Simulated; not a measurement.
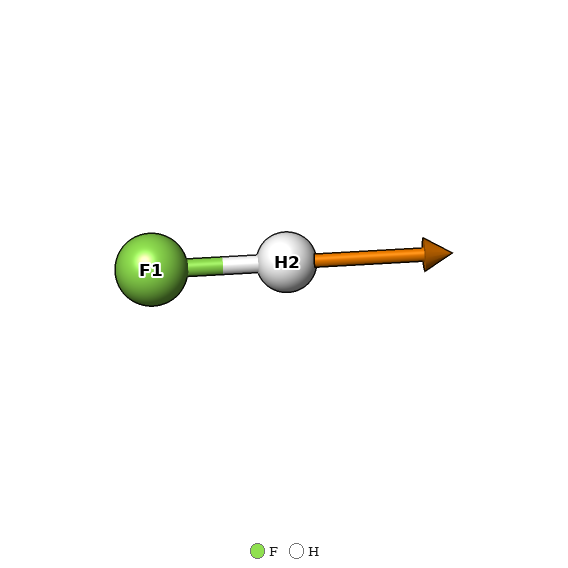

The arrows show one normal mode. Harmonic vibrations computed with RKS PBE0-D4/def2-TZVP at a stationary point of the same level.

Question: What kind of motion is it?

Answer: Mostly F–H stretching.

Question: Estimate its harmonic wavenumber.

Answer: 4153 cm⁻¹; it is mode 1 of 1 counted from the lowest.

The PBE0-D4/def2-TZVP vibrational analysis behind this (2 atoms in its input) took 1.1 s of wall time on 4 threads (processor not recorded). The program was a development build.
